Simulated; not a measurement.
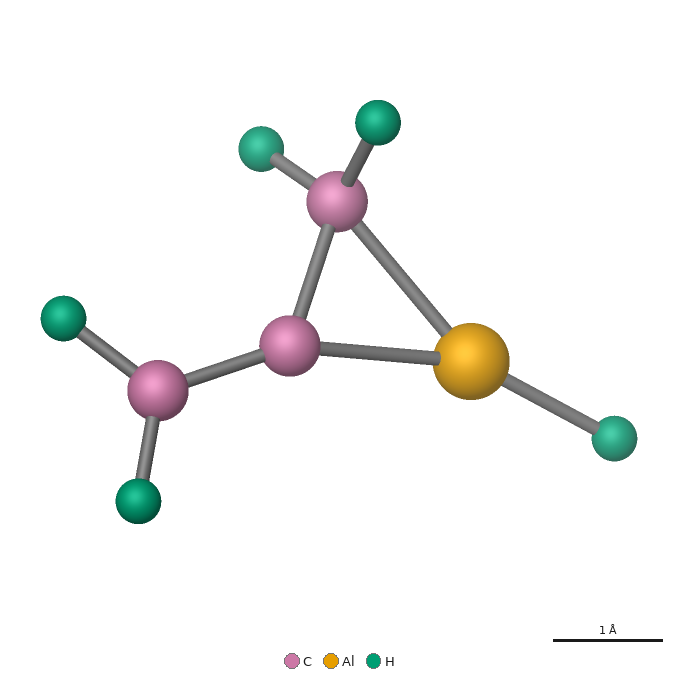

Simulated data, not a measurement (program: the program).

Description:

Formula C₃H₅Al. This geometry has C1 symmetry. Coordination, clear cases only: 1 C trigonal planar.

Time and hardware: a run of the PBE0-D4/def2-TZVP calculation behind this (9 atoms in its input) needed 26 s (wall time) on 2 threads of Intel Xeon Platinum 8488C. The host was shared, so the time is rough. The program was a development build.
